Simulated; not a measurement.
**Run report: C2H8OSi, geometry relaxation (part 3 of 3)**

The same run, continued: C2H8OSi; RKS PBE0-D4/def2-TZVP. The geometry is a transition state displaced along its imaginary mode. The reaction was set up to form O2–H5 and to break O2–C3 and C4–H5 (atoms counted from 1 in the order of the input); sticks are drawn by distance alone.

Geometry of the input (Å):
```
Si 0.3332  0.8478  1.7793
O  0.7875  0.2953  0.2938
C  -0.3278  -1.1655  -0.8732
C  -0.3480  -0.3315  -1.8978
H  0.4393  0.4080  -0.5940
H  -1.1500  1.0395  1.8589
H  1.0005  2.1387  2.0361
H  0.6860  -0.1069  2.8872
H  0.4893  -1.8603  -0.6613
H  -1.1039  -1.1726  -0.0885
H  0.4071  -0.3932  -2.6665
H  -1.2134  0.3007  -2.0742
```

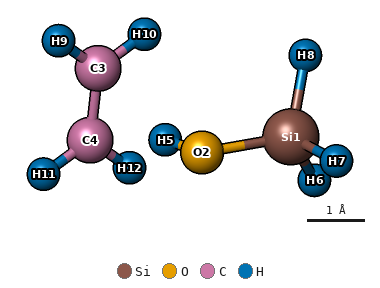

Fig. 1: The geometry at step 40 of the log (ball-and-stick view, seen at a tilt; atoms are numbered from 1 in the order of the input).

**Trajectory as extended XYZ, continued**
```
12
Properties=species:S:1:pos:R:3:forces:R:3 step=29 energy=-12122.95067
Si    0.3803    1.1436    1.8707    0.0044  -0.0053  -0.0116
O     1.2149    0.9250    0.4729    0.0046   0.0072   0.0092
C    -0.4025   -1.5107   -1.0838   -0.0016   0.0024   0.0038
C    -0.5298   -0.5121   -1.9470    0.0002  -0.0036   0.0014
H     0.8149    0.3396   -0.1808   -0.0062  -0.0041  -0.0033
H    -0.9898    1.6748    1.6225   -0.0077   0.0034  -0.0039
H     1.1508    2.1189    2.6762    0.0069   0.0058   0.0043
H     0.2342   -0.1260    2.6370   -0.0023  -0.0069   0.0052
H     0.4099   -2.2262   -1.1560   -0.0084   0.0029  -0.0001
H    -1.1103   -1.6563   -0.2737    0.0127   0.0017  -0.0105
H     0.1725   -0.3710   -2.7620   -0.0046   0.0007   0.0078
H    -1.3449    0.2005   -1.8764    0.0018  -0.0043  -0.0023
12
Properties=species:S:1:pos:R:3:forces:R:3 step=30 energy=-12122.95080
Si    0.3791    1.1485    1.8705    0.0022  -0.0031  -0.0063
O     1.2146    0.9216    0.4745   -0.0005   0.0032   0.0084
C    -0.3950   -1.5159   -1.0865    0.0017   0.0055   0.0028
C    -0.5344   -0.5145   -1.9446    0.0005  -0.0050   0.0013
H     0.8104    0.3389   -0.1793   -0.0029  -0.0020  -0.0025
H    -0.9801    1.7078    1.6205    0.0017   0.0006  -0.0016
H     1.1663    2.1043    2.6841    0.0005   0.0005   0.0006
H     0.2055   -0.1228    2.6291   -0.0012   0.0005   0.0010
H     0.4244   -2.2229   -1.1640   -0.0057   0.0055   0.0014
H    -1.0987   -1.6721   -0.2751    0.0064  -0.0018  -0.0109
H     0.1655   -0.3614   -2.7595   -0.0070  -0.0023   0.0050
H    -1.3575    0.1883   -1.8699    0.0044  -0.0014   0.0009
12
Properties=species:S:1:pos:R:3:forces:R:3 step=31 energy=-12122.95036 accepted=F
Si    0.3748    1.1658    1.8691   -0.0228   0.0112   0.0321
O     1.2160    0.9030    0.4819   -0.0357  -0.0133   0.0135
C    -0.3668   -1.5333   -1.0967    0.0042   0.0302  -0.0192
C    -0.5515   -0.5206   -1.9344   -0.0053  -0.0341   0.0095
H     0.7959    0.3306   -0.1718    0.0128   0.0107   0.0047
H    -0.9424    1.8253    1.6086    0.0819  -0.0407   0.0169
H     1.2187    2.0538    2.7091   -0.0488  -0.0417  -0.0305
H     0.1009   -0.1073    2.6042    0.0129   0.0733  -0.0371
H     0.4797   -2.2067   -1.1930   -0.0302   0.0292   0.0023
H    -1.0581   -1.7326   -0.2833    0.0181   0.0031  -0.0269
H     0.1360   -0.3248   -2.7519   -0.0251  -0.0066   0.0318
H    -1.4032    0.1469   -1.8421    0.0380  -0.0211   0.0029
12
Properties=species:S:1:pos:R:3:forces:R:3 step=32 energy=-12122.95099
Si    0.3770    1.1568    1.8694   -0.0007  -0.0008  -0.0010
O     1.2176    0.9086    0.4797   -0.0153  -0.0058   0.0094
C    -0.3805   -1.5239   -1.0920    0.0010   0.0097  -0.0057
C    -0.5442   -0.5168   -1.9393    0.0017  -0.0087   0.0057
H     0.8051    0.3314   -0.1743    0.0051   0.0053   0.0012
H    -0.9605    1.7645    1.6106    0.0164  -0.0062   0.0013
H     1.1901    2.0810    2.6951   -0.0076  -0.0063  -0.0039
H     0.1525   -0.1127    2.6195    0.0020   0.0140  -0.0076
H     0.4524   -2.2137   -1.1803   -0.0077   0.0083   0.0003
H    -1.0772   -1.7026   -0.2792    0.0053  -0.0006  -0.0086
H     0.1487   -0.3413   -2.7558   -0.0093  -0.0030   0.0082
H    -1.3810    0.1687   -1.8537    0.0091  -0.0058   0.0006
12
Properties=species:S:1:pos:R:3:forces:R:3 step=34 energy=-12122.95116
Si    0.3747    1.1652    1.8673    0.0018  -0.0016  -0.0056
O     1.2252    0.8894    0.4885   -0.0292  -0.0114   0.0104
C    -0.3661   -1.5332   -1.0996    0.0017   0.0133  -0.0077
C    -0.5556   -0.5174   -1.9312    0.0052  -0.0058   0.0122
H     0.8041    0.3205   -0.1676    0.0127   0.0094   0.0048
H    -0.9378    1.8185    1.5914    0.0190  -0.0085   0.0025
H     1.2080    2.0607    2.7043   -0.0084  -0.0058  -0.0027
H     0.0970   -0.0967    2.6130    0.0039   0.0175  -0.0103
H     0.4793   -2.2053   -1.2038   -0.0098   0.0064  -0.0025
H    -1.0524   -1.7365   -0.2838    0.0044   0.0006  -0.0070
H     0.1273   -0.3172   -2.7505   -0.0099  -0.0038   0.0086
H    -1.4036    0.1519   -1.8282    0.0085  -0.0103  -0.0027
12
Properties=species:S:1:pos:R:3:forces:R:3 step=35 energy=-12122.95116 accepted=F
Si    0.3702    1.1758    1.8609    0.0091  -0.0239  -0.0427
O     1.2451    0.8506    0.5066   -0.0557  -0.0009   0.0452
C    -0.3431   -1.5430   -1.1093   -0.0192   0.0064  -0.0393
C    -0.5717   -0.5108   -1.9113   -0.0138  -0.0421   0.0035
H     0.8149    0.2955   -0.1555    0.0165   0.0088   0.0057
H    -0.9038    1.8845    1.5449    0.0184  -0.0096   0.0009
H     1.2188    2.0394    2.7136    0.0062   0.0082   0.0086
H     0.0161   -0.0661    2.6085    0.0071   0.0194  -0.0161
H     0.5118   -2.1967   -1.2511   -0.0155   0.0249   0.0092
H    -1.0101   -1.7846   -0.2873    0.0241   0.0170  -0.0115
H     0.0863   -0.2790   -2.7430   -0.0083   0.0025   0.0315
H    -1.4345    0.1345   -1.7770    0.0311  -0.0107   0.0052
12
Properties=species:S:1:pos:R:3:forces:R:3 step=36 energy=-12122.95133
Si    0.3719    1.1702    1.8634    0.0092  -0.0061  -0.0190
O     1.2370    0.8696    0.4986   -0.0269  -0.0023   0.0210
C    -0.3564   -1.5397   -1.1061    0.0088   0.0166   0.0053
C    -0.5648   -0.5144   -1.9211    0.0023  -0.0050   0.0083
H     0.8133    0.3073   -0.1612    0.0091   0.0035  -0.0007
H    -0.9217    1.8487    1.5642    0.0075  -0.0038   0.0011
H     1.2097    2.0522    2.7092   -0.0003   0.0006   0.0009
H     0.0575   -0.0816    2.6102    0.0008   0.0076  -0.0046
H     0.4931   -2.2031   -1.2305   -0.0091   0.0044  -0.0010
H    -1.0285   -1.7577   -0.2822    0.0002  -0.0050  -0.0140
H     0.1060   -0.2973   -2.7459   -0.0100  -0.0058   0.0023
H    -1.4172    0.1458   -1.7988    0.0083  -0.0046   0.0004
12
Properties=species:S:1:pos:R:3:forces:R:3 step=37 energy=-12122.95112 accepted=F
Si    0.3648    1.1812    1.8532    0.0090  -0.0280  -0.0576
O     1.2633    0.8263    0.5210   -0.0567   0.0205   0.0770
C    -0.3321   -1.5520   -1.1175   -0.0232   0.0167  -0.0451
C    -0.5843   -0.5067   -1.8961    0.0179  -0.0255   0.0451
H     0.8361    0.2768   -0.1470    0.0040  -0.0048  -0.0066
H    -0.8878    1.9134    1.5010    0.0365  -0.0224   0.0100
H     1.2118    2.0354    2.7181   -0.0022  -0.0003  -0.0003
H    -0.0307   -0.0481    2.6026    0.0095   0.0350  -0.0231
H     0.5229   -2.1992   -1.2912   -0.0453   0.0315   0.0072
H    -0.9780   -1.8101   -0.2828    0.0430   0.0250  -0.0308
H     0.0544   -0.2564   -2.7382   -0.0245  -0.0074   0.0401
H    -1.4403    0.1394   -1.7233    0.0321  -0.0404  -0.0160
12
Properties=species:S:1:pos:R:3:forces:R:3 step=39 energy=-12122.95155
Si    0.3646    1.1790    1.8524    0.0156  -0.0117  -0.0318
O     1.2607    0.8331    0.5178   -0.0392   0.0057   0.0403
C    -0.3363   -1.5508   -1.1160   -0.0101   0.0109  -0.0259
C    -0.5804   -0.5060   -1.8964    0.0104  -0.0135   0.0234
H     0.8371    0.2793   -0.1490    0.0070   0.0007  -0.0016
H    -0.8946    1.8998    1.5063    0.0143  -0.0088   0.0023
H     1.2070    2.0401    2.7148   -0.0011   0.0007   0.0011
H    -0.0173   -0.0528    2.6021    0.0035   0.0135  -0.0106
H     0.5135   -2.2041   -1.2874   -0.0177   0.0174   0.0056
H    -0.9821   -1.8003   -0.2798    0.0148   0.0073  -0.0133
H     0.0614   -0.2608   -2.7367   -0.0150  -0.0057   0.0152
H    -1.4337    0.1436   -1.7281    0.0175  -0.0166  -0.0047
12
Properties=species:S:1:pos:R:3:forces:R:3 step=40 energy=-12122.95162
Si    0.3637    1.1802    1.8511    0.0152  -0.0113  -0.0308
O     1.2631    0.8291    0.5202   -0.0341   0.0058   0.0366
C    -0.3348   -1.5527   -1.1181   -0.0008   0.0155  -0.0116
C    -0.5810   -0.5041   -1.8925   -0.0023  -0.0217   0.0064
H     0.8402    0.2751   -0.1469    0.0062   0.0010  -0.0021
H    -0.8918    1.9040    1.4994    0.0108  -0.0060   0.0019
H     1.2057    2.0401    2.7151   -0.0006   0.0009   0.0012
H    -0.0246   -0.0491    2.6010    0.0026   0.0101  -0.0071
H     0.5147   -2.2047   -1.2947   -0.0178   0.0124   0.0024
H    -0.9768   -1.8048   -0.2798    0.0123   0.0052  -0.0135
H     0.0560   -0.2571   -2.7358   -0.0088  -0.0007   0.0176
H    -1.4343    0.1440   -1.7192    0.0172  -0.0111  -0.0010
12
Properties=species:S:1:pos:R:3:forces:R:3 step=41 energy=-12122.95174
Si    0.3623    1.1823    1.8484    0.0105  -0.0065  -0.0202
O     1.2669    0.8233    0.5242   -0.0156   0.0034   0.0180
C    -0.3328   -1.5565   -1.1218    0.0058   0.0063   0.0089
C    -0.5829   -0.5022   -1.8862   -0.0022  -0.0044  -0.0036
H     0.8461    0.2687   -0.1437    0.0045   0.0005  -0.0022
H    -0.8877    1.9096    1.4870   -0.0003   0.0033   0.0000
H     1.2024    2.0414    2.7152    0.0000  -0.0003   0.0002
H    -0.0363   -0.0428    2.5982    0.0008  -0.0006   0.0035
H     0.5146   -2.2076   -1.3088   -0.0063   0.0010  -0.0011
H    -0.9678   -1.8126   -0.2798    0.0022  -0.0016  -0.0078
H     0.0486   -0.2492   -2.7313   -0.0029   0.0001   0.0038
H    -1.4334    0.1457   -1.7017    0.0036  -0.0012   0.0006
12
Properties=species:S:1:pos:R:3:forces:R:3 step=42 energy=-12122.95184
Si    0.3580    1.1861    1.8413    0.0073   0.0024  -0.0030
O     1.2766    0.8074    0.5332   -0.0006   0.0012   0.0040
C    -0.3244   -1.5618   -1.1267   -0.0053  -0.0108  -0.0024
C    -0.5876   -0.4965   -1.8708   -0.0074  -0.0045  -0.0104
H     0.8597    0.2535   -0.1376    0.0009  -0.0002  -0.0021
H    -0.8765    1.9281    1.4576   -0.0039   0.0012  -0.0004
H     1.1963    2.0397    2.7153    0.0006  -0.0001  -0.0009
H    -0.0663   -0.0287    2.5932   -0.0037  -0.0036   0.0033
H     0.5182   -2.2113   -1.3391    0.0000   0.0051   0.0028
H    -0.9471   -1.8327   -0.2803    0.0053   0.0030   0.0020
H     0.0288   -0.2313   -2.7232    0.0032   0.0043   0.0036
H    -1.4356    0.1475   -1.6632    0.0036   0.0020   0.0034
12
Properties=species:S:1:pos:R:3:forces:R:3 step=44 energy=-12122.95192
Si    0.3545    1.1908    1.8351   -0.0053  -0.0031  -0.0047
O     1.2880    0.7891    0.5442   -0.0044   0.0012   0.0079
C    -0.3166   -1.5689   -1.1340   -0.0058   0.0107  -0.0099
C    -0.5953   -0.4926   -1.8574    0.0041  -0.0117   0.0083
H     0.8735    0.2378   -0.1302   -0.0015   0.0007   0.0004
H    -0.8629    1.9494    1.4269    0.0090  -0.0049   0.0023
H     1.1926    2.0373    2.7162   -0.0012  -0.0010  -0.0007
H    -0.1018   -0.0124    2.5888    0.0033   0.0075  -0.0049
H     0.5250   -2.2119   -1.3698   -0.0065   0.0080   0.0019
H    -0.9236   -1.8541   -0.2809    0.0048   0.0019  -0.0053
H     0.0076   -0.2109   -2.7143   -0.0050  -0.0020   0.0059
H    -1.4410    0.1464   -1.6249    0.0085  -0.0071  -0.0011
12
Properties=species:S:1:pos:R:3:forces:R:3 step=45 energy=-12122.95195
Si    0.3520    1.1937    1.8313   -0.0039  -0.0014  -0.0009
O     1.2934    0.7780    0.5509   -0.0012   0.0014   0.0054
C    -0.3116   -1.5730   -1.1386   -0.0048   0.0097  -0.0088
C    -0.5987   -0.4900   -1.8485    0.0018  -0.0112   0.0061
H     0.8802    0.2282   -0.1256   -0.0029   0.0003   0.0007
H    -0.8542    1.9622    1.4090    0.0076  -0.0065   0.0023
H     1.1898    2.0361    2.7166   -0.0005  -0.0001  -0.0010
H    -0.1215   -0.0018    2.5863    0.0011   0.0068  -0.0060
H     0.5285   -2.2125   -1.3889   -0.0095   0.0084   0.0014
H    -0.9100   -1.8673   -0.2824    0.0067   0.0031  -0.0052
H    -0.0053   -0.1996   -2.7092   -0.0039  -0.0011   0.0086
H    -1.4426    0.1460   -1.6011    0.0095  -0.0094  -0.0028
12
Properties=species:S:1:pos:R:3:forces:R:3 step=46 energy=-12122.95198
Si    0.3514    1.1957    1.8302   -0.0026  -0.0005  -0.0003
O     1.2961    0.7716    0.5551    0.0007   0.0009   0.0023
C    -0.3090   -1.5751   -1.1415   -0.0044   0.0022  -0.0061
C    -0.6013   -0.4896   -1.8451    0.0042  -0.0026   0.0050
H     0.8826    0.2236   -0.1225   -0.0029   0.0001   0.0011
H    -0.8485    1.9697    1.4006    0.0041  -0.0038   0.0010
H     1.1897    2.0355    2.7174    0.0003   0.0000  -0.0004
H    -0.1324    0.0048    2.5857    0.0002   0.0034  -0.0035
H     0.5311   -2.2117   -1.3987   -0.0043   0.0063   0.0022
H    -0.9029   -1.8747   -0.2842    0.0037   0.0014  -0.0035
H    -0.0115   -0.1931   -2.7061   -0.0042  -0.0022   0.0039
H    -1.4454    0.1433   -1.5911    0.0050  -0.0052  -0.0018
12
Properties=species:S:1:pos:R:3:forces:R:3 step=47 energy=-12122.95200
Si    0.3507    1.1999    1.8284   -0.0022  -0.0034  -0.0045
O     1.3005    0.7571    0.5635    0.0022   0.0020   0.0018
C    -0.3037   -1.5793   -1.1479    0.0084   0.0032   0.0095
C    -0.6060   -0.4881   -1.8377   -0.0068  -0.0039  -0.0100
H     0.8849    0.2131   -0.1161   -0.0024  -0.0002   0.0009
H    -0.8357    1.9857    1.3845    0.0003   0.0025  -0.0004
H     1.1920    2.0338    2.7183    0.0002  -0.0005   0.0005
H    -0.1554    0.0192    2.5848    0.0016  -0.0002   0.0016
H     0.5397   -2.2067   -1.4155   -0.0015  -0.0034  -0.0026
H    -0.8899   -1.8910   -0.2897   -0.0012  -0.0010  -0.0020
H    -0.0241   -0.1799   -2.6998    0.0023   0.0018   0.0036
H    -1.4529    0.1361   -1.5729   -0.0011   0.0030   0.0015
12
Properties=species:S:1:pos:R:3:forces:R:3 step=49 energy=-12122.95202
Si    0.3493    1.2058    1.8256    0.0041  -0.0013  -0.0018
O     1.3049    0.7389    0.5737   -0.0039   0.0021   0.0027
C    -0.2960   -1.5854   -1.1561    0.0033   0.0032   0.0010
C    -0.6132   -0.4876   -1.8289    0.0033   0.0020   0.0058
H     0.8861    0.1997   -0.1078   -0.0003  -0.0008   0.0006
H    -0.8180    2.0103    1.3642    0.0009  -0.0022   0.0009
H     1.1956    2.0303    2.7195    0.0001   0.0004   0.0000
H    -0.1842    0.0388    2.5846   -0.0011   0.0019  -0.0025
H     0.5514   -2.2011   -1.4382   -0.0015  -0.0003   0.0000
H    -0.8740   -1.9150   -0.2990   -0.0014  -0.0006  -0.0045
H    -0.0379   -0.1600   -2.6882   -0.0031  -0.0033  -0.0007
H    -1.4638    0.1253   -1.5495   -0.0003  -0.0011  -0.0016
12
Properties=species:S:1:pos:R:3:forces:R:3 step=50 energy=-12122.95203
Si    0.3499    1.2060    1.8265    0.0005  -0.0008  -0.0025
O     1.3039    0.7410    0.5727   -0.0022   0.0015   0.0021
C    -0.2964   -1.5852   -1.1557    0.0004   0.0008  -0.0023
C    -0.6122   -0.4877   -1.8296   -0.0022  -0.0022   0.0008
H     0.8848    0.2010   -0.1080    0.0000  -0.0007   0.0003
H    -0.8192    2.0091    1.3674    0.0010  -0.0002   0.0006
H     1.1966    2.0308    2.7197    0.0001  -0.0003   0.0000
H    -0.1818    0.0379    2.5849    0.0004   0.0005  -0.0004
H     0.5507   -2.2019   -1.4366    0.0002   0.0023   0.0020
H    -0.8765   -1.9146   -0.3000   -0.0006  -0.0002  -0.0017
H    -0.0359   -0.1613   -2.6887   -0.0009  -0.0010   0.0002
H    -1.4640    0.1249   -1.5528    0.0033   0.0002   0.0011
```

**Results in brief**

- outcome: converged
- total energy: −12122.9521 eV
- mean-field energy: −12122.8015 eV
- dispersion energy: −0.1506 eV
- SCF solution under orbital rotations: stable
- largest force (length of the vector) at the end: 0.004 eV/Å
- dipole moment: 1.98 D
- hardware: 4 threads of Arm Neoverse V1, 23 GiB of memory available, shared host
- wall time: 1.9 min (CPU time 7.1 min)
- peak memory: 0.41 GiB
